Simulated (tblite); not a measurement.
## CH9O2PSi3 (charge +1): geometry relaxation

- system: CH9O2PSi3, charge +1, multiplicity 2, SMILES [O+]=CO[SiH2]P([SiH3])[SiH3]
- method: GFN2-xTB geometry optimisation, gas phase (tblite 0.8.0)

It belongs to a series of runs on one base structure; here: electron removed.

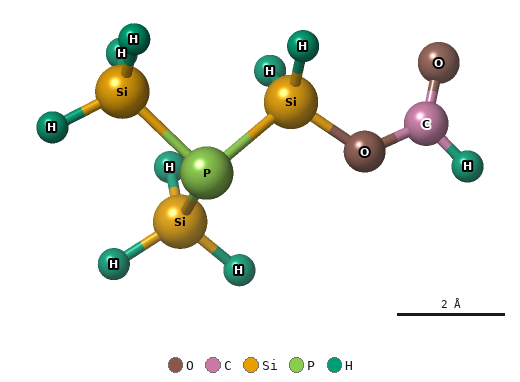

**Figure 1.** The structure as given in the input (ball-and-stick view, seen at a tilt).

## Input file
```
{"job": {"kind": "relax", "xc": "GFN2-xTB", "basis": "xTB"}, "charge": 1, "multiplicity": 2}
O      3.193900     2.277600     0.298900
C      3.185200     1.120900     0.657000
O      2.135900     0.297800     0.830300
Si     0.572100     0.806800     0.549900
P     -0.743400    -0.908900     0.984200
Si    -0.424400    -1.920400    -0.942200
Si    -2.585800     0.116900     0.368100
H      4.113000     0.564900     0.925100
H      0.411200     1.257200    -0.837400
H      0.217700     1.873300     1.519000
H     -1.399900    -3.028400    -1.067000
H      0.948700    -2.485000    -0.954300
H     -0.585100    -0.993200    -2.075500
H     -3.669400    -0.889200     0.266700
H     -2.945900     1.117800     1.412300
H     -2.431700     0.800900    -0.919800
```

The first line tells a small driver script what to run in tblite; the rest is the geometry in Å.

Hardware: 1 CPU thread, shared host.

Launch command:
```bash
OMP_NUM_THREADS=1 python <driver script> task.json out
```

## Log
```
step      E/eV     max force
  0    -602.84496    2.632
  1    -603.09061    2.933
  2    -603.24333    1.266
  3    -603.30647    0.892
  4    -603.40430    0.872
  5    -603.47381    0.953
  6    -603.51698    0.533
  7    -603.54181    0.320
  8    -603.55963    0.366
  9    -603.57170    0.342
 10    -603.58508    0.265
 11    -603.59974    0.308
 12    -603.61954    0.409
 13    -603.65052    0.522
 14    -603.69398    0.536
 15    -603.72189    0.432
 16    -603.73387    0.269
 17    -603.74236    0.196
 18    -603.74673    0.155
 19    -603.75495    0.222
 20    -603.76423    0.281
 21    -603.77681    0.329
 22    -603.79064    0.322
 23    -603.80297    0.223
 24    -603.81122    0.215
 25    -603.81873    0.231
 26    -603.82805    0.275
 27    -603.83943    0.257
 28    -603.85294    0.286
 29    -603.86581    0.299
 30    -603.87558    0.210
 31    -603.88179    0.204
 32    -603.88661    0.191
 33    -603.89072    0.263
 34    -603.89802    0.221
 35    -603.90754    0.178
 36    -603.91212    0.208
 37    -603.91362    0.096
 38    -603.91509    0.085
 39    -603.91756    0.154
 40    -603.91961    0.153
 41    -603.92192    0.105
 42    -603.92387    0.116
 43    -603.92558    0.100
 44    -603.92711    0.113
 45    -603.92850    0.134
 46    -603.93008    0.112
 47    -603.93120    0.088
 48    -603.93236    0.092
 49    -603.93354    0.106
 50    -603.93485    0.127
 51    -603.93623    0.117
 52    -603.93750    0.085
 53    -603.93833    0.096
 54    -603.93885    0.060
 55    -603.93917    0.114
 56    -603.93950    0.044
 57    -603.93982    0.040
 58    -603.94018    0.035
 59    -603.94044    0.044
 60    -603.94073    0.048
 61    -603.94097    0.041
 62    -603.94121    0.056
 63    -603.94145    0.037
 64    -603.94165    0.031
 65    -603.94175    0.036
 66    -603.94183    0.036
 67    -603.94190    0.039
 68    -603.94200    0.031
 69    -603.94213    0.022
 70    -603.94222    0.016
 71    -603.94227    0.015
 72    -603.94230    0.016
 73    -603.94233    0.014
 74    -603.94239    0.018
 75    -603.94247    0.026
 76    -603.94258    0.032
 77    -603.94274    0.032
 78    -603.94291    0.028
 79    -603.94305    0.022
 80    -603.94315    0.033
 81    -603.94327    0.034
 82    -603.94346    0.047
 83    -603.94381    0.060
 84    -603.94424    0.055
 85    -603.94453    0.032
 86    -603.94462    0.014
 87    -603.94465    0.011
 88    -603.94469    0.016
 89    -603.94474    0.022
 90    -603.94480    0.026
 91    -603.94486    0.020
 92    -603.94491    0.017
 93    -603.94494    0.011
 94    -603.94496    0.014
 95    -603.94498    0.015
 96    -603.94502    0.016
 97    -603.94506    0.017
 98    -603.94510    0.015
 99    -603.94512    0.009
```

## Trajectory as extended XYZ (Å, eV, eV/Å), 7 of the 100 frames kept, from step=0 to step=99
```
16
Properties=species:S:1:pos:R:3:forces:R:3 step=0 energy=-602.84496
O     3.1939    2.2776    0.2989   -0.7390  -2.4430   0.6430
C     3.1852    1.1209    0.6570    0.8090   1.3180  -0.1860
O     2.1359    0.2978    0.8303   -0.5950   0.9220  -0.5050
Si    0.5721    0.8068    0.5499    1.3840   1.4150   0.7240
P    -0.7434   -0.9089    0.9842    0.3550  -0.1560   0.3790
Si   -0.4244   -1.9204   -0.9422    0.6000  -2.0190  -1.3790
Si   -2.5858    0.1169    0.3681   -2.3420   0.8240   0.5130
H     4.1130    0.5649    0.9251   -0.2900   0.1780  -0.1190
H     0.4112    1.2572   -0.8374    0.0350  -0.1560   0.0550
H     0.2177    1.8733    1.5190    0.1050  -0.2970  -0.2630
H    -1.3999   -3.0284   -1.0670    0.1310   0.3500   0.1500
H     0.9487   -2.4850   -0.9543   -0.3130   0.2350   0.0910
H    -0.5851   -0.9932   -2.0755   -0.0500   0.1340   0.2030
H    -3.6694   -0.8892    0.2667    0.4010   0.1110   0.0160
H    -2.9459    1.1178    1.4123    0.2700  -0.3440  -0.3070
H    -2.4317    0.8009   -0.9198    0.2390  -0.0720  -0.0150
16
Properties=species:S:1:pos:R:3:forces:R:3 step=16 energy=-603.73387
O     3.0764    2.1975    0.3491    0.1020   0.0060   0.0460
C     3.1806    1.0709    0.7181   -0.0510  -0.0680  -0.0880
O     2.1020    0.3155    0.9232    0.0680  -0.1550  -0.1260
Si    0.6710    1.0812    0.5875    0.2630   0.0300   0.0460
P    -0.7474   -0.7045    0.5958   -0.0230   0.0630  -0.0290
Si   -0.3072   -2.2098   -1.1163   -0.0200   0.0230  -0.0040
Si   -2.8566    0.2008    0.4416    0.0230  -0.0030   0.0170
H     4.1253    0.5312    0.8899   -0.2010   0.0790   0.0610
H     0.6378    1.5367   -0.8001   -0.0210   0.0220   0.0110
H     0.4441    2.0691    1.6270   -0.1930  -0.0280   0.0160
H    -1.3650   -3.2122   -1.0644   -0.0030  -0.0040   0.1120
H     1.0592   -2.7061   -1.0133   -0.0010   0.0370   0.1040
H    -0.5149   -1.2533   -2.2052    0.0340   0.0130  -0.1530
H    -3.7951   -0.9112    0.3803    0.0430  -0.0540   0.0210
H    -3.0635    1.1304    1.5433    0.0740  -0.0370   0.0470
H    -2.6543    0.8730   -0.8412   -0.0950   0.0750  -0.0830
16
Properties=species:S:1:pos:R:3:forces:R:3 step=33 energy=-603.89072
O     3.1028    2.1610    0.5886    0.0350  -0.1300   0.0860
C     3.1620    0.9809    0.7630   -0.0760   0.0940  -0.0270
O     2.0618    0.2373    0.7259    0.1560   0.0850  -0.1310
Si    0.7372    1.2098    0.4529    0.0680   0.0940   0.0480
P    -0.7872   -0.4151    0.1054   -0.1320  -0.1410  -0.1780
Si   -0.2511   -2.2536   -1.2084   -0.0170   0.0340   0.1390
Si   -2.9553    0.2808    0.4294    0.0870  -0.0770   0.0250
H     4.0796    0.4154    0.9538   -0.0660  -0.0620   0.0060
H     0.8210    1.9584   -0.7931   -0.0080  -0.0270  -0.0030
H     0.4165    1.9070    1.6843   -0.0410   0.0610   0.0170
H    -1.3050   -3.1833   -0.7944    0.0190   0.0380  -0.1010
H     1.0821   -2.6554   -0.7600   -0.0260   0.0660  -0.0510
H    -0.3357   -1.7309   -2.5817   -0.0020  -0.0590   0.1570
H    -3.6671   -0.9899    0.5150   -0.0360  -0.0040  -0.0430
H    -2.9095    1.0057    1.6939    0.0060   0.0630  -0.0200
H    -3.2598    1.0808   -0.7595    0.0320  -0.0350   0.0770
16
Properties=species:S:1:pos:R:3:forces:R:3 step=50 energy=-603.93485
O     3.1729    2.1316    0.8389    0.0200  -0.0830   0.0210
C     3.1603    0.9426    0.7787   -0.0520   0.0290  -0.0010
O     2.0368    0.2755    0.5219    0.0340   0.0260   0.0070
Si    0.7251    1.2798    0.3608   -0.0070   0.0740  -0.0080
P    -0.8122   -0.3223   -0.1010   -0.1260   0.0120   0.0080
Si   -0.2356   -2.2755   -1.1700    0.0300   0.0080  -0.0230
Si   -2.9650    0.2596    0.4534    0.0860   0.0070  -0.0670
H     4.0206    0.2799    0.9227   -0.0050   0.0020  -0.0230
H     0.8476    2.1515   -0.7990   -0.0160  -0.0360  -0.0030
H     0.3688    1.8847    1.6356    0.0070  -0.0140   0.0000
H    -1.2988   -3.1924   -0.7598    0.0250   0.0170   0.0160
H     1.1003   -2.5540   -0.6533    0.0060  -0.0360   0.0060
H    -0.2801   -1.9082   -2.5866    0.0000   0.0040   0.0080
H    -3.6509   -1.0266    0.5301    0.0150   0.0090   0.0220
H    -2.8048    0.9855    1.7081   -0.0220  -0.0090   0.0360
H    -3.3925    1.0972   -0.6652    0.0050  -0.0090   0.0030
16
Properties=species:S:1:pos:R:3:forces:R:3 step=66 energy=-603.94183
O     3.1976    2.0865    0.9575   -0.0020  -0.0360  -0.0050
C     3.1451    0.9117    0.7825   -0.0060   0.0180  -0.0140
O     2.0064    0.3029    0.4535    0.0140   0.0050   0.0010
Si    0.7034    1.3199    0.3256   -0.0060  -0.0060   0.0040
P    -0.8248   -0.2849   -0.1623   -0.0090  -0.0050   0.0040
Si   -0.2083   -2.2681   -1.1577    0.0120  -0.0090  -0.0020
Si   -2.9594    0.2642    0.4523    0.0050   0.0000   0.0010
H     3.9826    0.2094    0.8635   -0.0050  -0.0020   0.0000
H     0.8282    2.2038   -0.8238    0.0030   0.0000   0.0140
H     0.3460    1.8890    1.6163    0.0030   0.0080  -0.0080
H    -1.2679   -3.1742   -0.7167    0.0020   0.0090   0.0010
H     1.1183   -2.5501   -0.6181    0.0050   0.0110   0.0060
H    -0.2416   -1.9430   -2.5840    0.0030   0.0020   0.0000
H    -3.6212   -1.0327    0.5511   -0.0040   0.0000  -0.0100
H    -2.7914    0.9657    1.7215   -0.0030   0.0070   0.0080
H    -3.4207    1.1087   -0.6459   -0.0120  -0.0030  -0.0010
16
Properties=species:S:1:pos:R:3:forces:R:3 step=82 energy=-603.94346
O     3.2075    2.0455    0.9672    0.0230   0.0160  -0.0060
C     3.1383    0.8771    0.7633   -0.0300  -0.0220  -0.0020
O     1.9886    0.2912    0.4310   -0.0250   0.0210  -0.0200
Si    0.6970    1.3264    0.3217   -0.0070   0.0190   0.0120
P    -0.8428   -0.2611   -0.1763    0.0170  -0.0360  -0.0250
Si   -0.1785   -2.2478   -1.1404   -0.0050   0.0120   0.0150
Si   -2.9781    0.2674    0.4529   -0.0060  -0.0020  -0.0100
H     3.9644    0.1593    0.8195    0.0140   0.0050   0.0040
H     0.8213    2.2273   -0.8153    0.0170  -0.0200   0.0180
H     0.3476    1.8947    1.6155    0.0140  -0.0100  -0.0050
H    -1.2316   -3.1600   -0.6989   -0.0020  -0.0070   0.0050
H     1.1450   -2.4966   -0.5782    0.0070   0.0040   0.0100
H    -0.1952   -1.9499   -2.5719    0.0000   0.0140  -0.0110
H    -3.6267   -1.0370    0.5369   -0.0040  -0.0060   0.0110
H    -2.8005    0.9627    1.7243   -0.0130   0.0020   0.0090
H    -3.4639    1.1096   -0.6361    0.0010   0.0100  -0.0040
16
Properties=species:S:1:pos:R:3:forces:R:3 step=99 energy=-603.94512
O     3.2303    2.0130    0.9158    0.0030   0.0040  -0.0040
C     3.1324    0.8438    0.7275    0.0010  -0.0030   0.0080
O     1.9658    0.2770    0.4236    0.0040   0.0050  -0.0040
Si    0.6867    1.3298    0.3354   -0.0010  -0.0050   0.0020
P    -0.8596   -0.2539   -0.1572    0.0010   0.0040   0.0010
Si   -0.1451   -2.2223   -1.1173   -0.0050  -0.0030  -0.0030
Si   -3.0068    0.2678    0.4474   -0.0010   0.0010  -0.0030
H     3.9469    0.1119    0.7785   -0.0020   0.0000  -0.0050
H     0.8215    2.2310   -0.7987   -0.0060   0.0000   0.0040
H     0.3652    1.8903    1.6385    0.0030   0.0030   0.0030
H    -1.1831   -3.1616   -0.6962    0.0000   0.0000   0.0010
H     1.1752   -2.4455   -0.5361   -0.0040   0.0000  -0.0010
H    -0.1514   -1.9087   -2.5467    0.0050  -0.0020   0.0040
H    -3.6521   -1.0389    0.5249   -0.0020  -0.0040   0.0000
H    -2.8585    0.9625    1.7235    0.0030  -0.0020  -0.0010
H    -3.4749    1.1126   -0.6477   -0.0010   0.0020  -0.0030
```

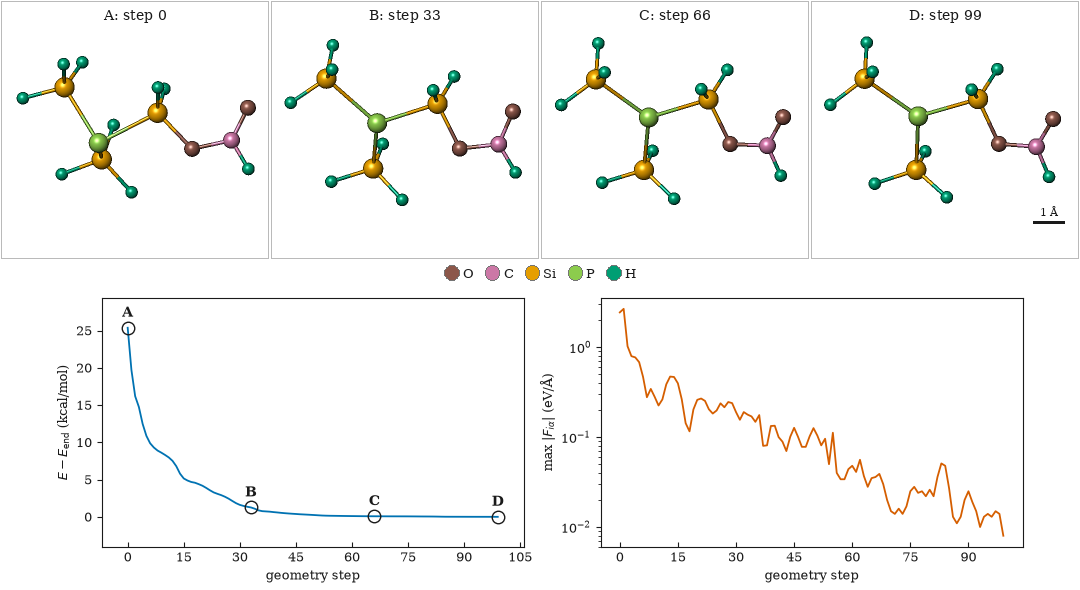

**Figure 2.** Frames of the relaxation (ball-and-stick view, seen at a tilt) above the curves, on which the letters mark them (steps are counted from 0).

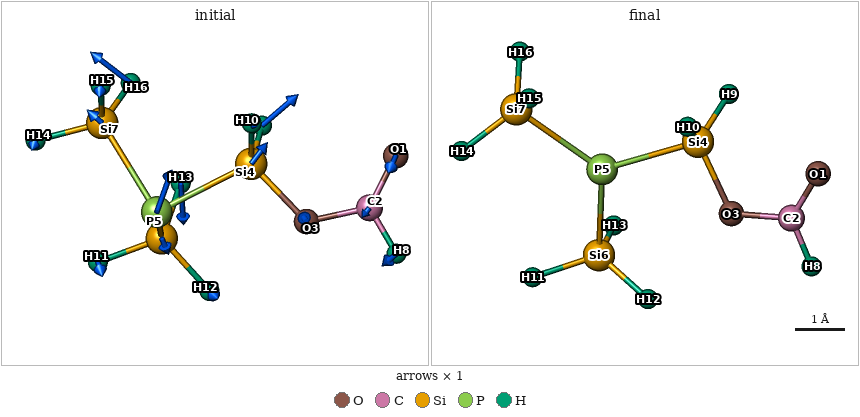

**Figure 3.** Before (left) and after (right) the relaxation, at one scale (ball-and-stick view, seen at a tilt). The blue arrows give the displacements, at true length. After 99 geometry steps the energy has fallen by 25.4 kcal/mol. The largest force component goes from 2.4 to 0.008 eV/Å. The largest move after the best rigid fit is that of P5, 1.32 Å. Largest moves by element: P 1.32 Å, H 1.12 Å, O 0.66 Å, Si 0.58 Å, C 0.27 Å. Among the contacts that change: P5–Si6 2.199 → 2.304 Å, P5–Si7 2.197 → 2.291 Å, Si4–P5 2.205 → 2.268 Å, Si7–H15 1.491 → 1.460 Å. Among the angles that change: Si6–P5–Si7 95.2° → 126.5°, Si4–P5–Si6 95.7° → 118.4°, Si4–P5–Si7 94.7° → 115.0°. (Atoms are counted from 1 in the order of the input.)

## Key numbers

| quantity | value |
| --- | --- |
| outcome | converged |
| total energy | −603.9451 eV |
| wall time | 1.2 s |
| peak memory | 0.18 GiB |

Hardware: one thread of Intel Xeon at 2.6 GHz. The machine was shared with other jobs.
